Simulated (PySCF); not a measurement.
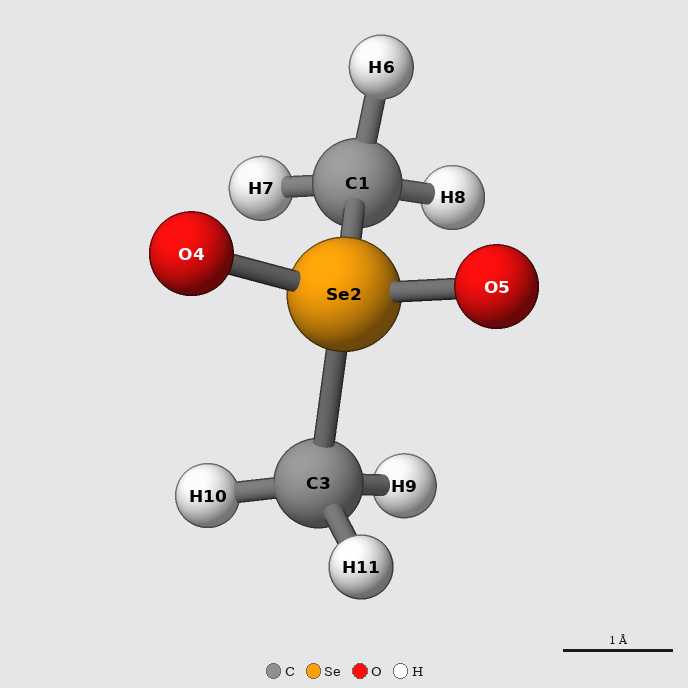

Orthographic view with a scale bar. Geometry: a distorted geometry made from a computed GFN2-xTB structure, not a minimum.

Give an XYZ file in the frame of the picture: x to the right, y up, z towards the viewer, origin at the mean of the atomic positions.

```xyz
11
C2H6O2Se
C    0.13   1.24  -0.76
Se   0.01   0.22   0.85
C   -0.23  -1.52   0.08
O   -1.40   0.60   1.57
O    1.41   0.29   1.57
H    0.35   2.31  -0.52
H   -0.76   1.20  -1.35
H    1.01   1.11  -1.43
H    0.56  -1.54  -0.71
H   -1.25  -1.63  -0.20
H    0.16  -2.29   0.88
```

Run time: the PBE0/pcSseg-1 NMR shielding run behind this (11 atoms in its input) took 16 s of wall time on one thread (processor not recorded).
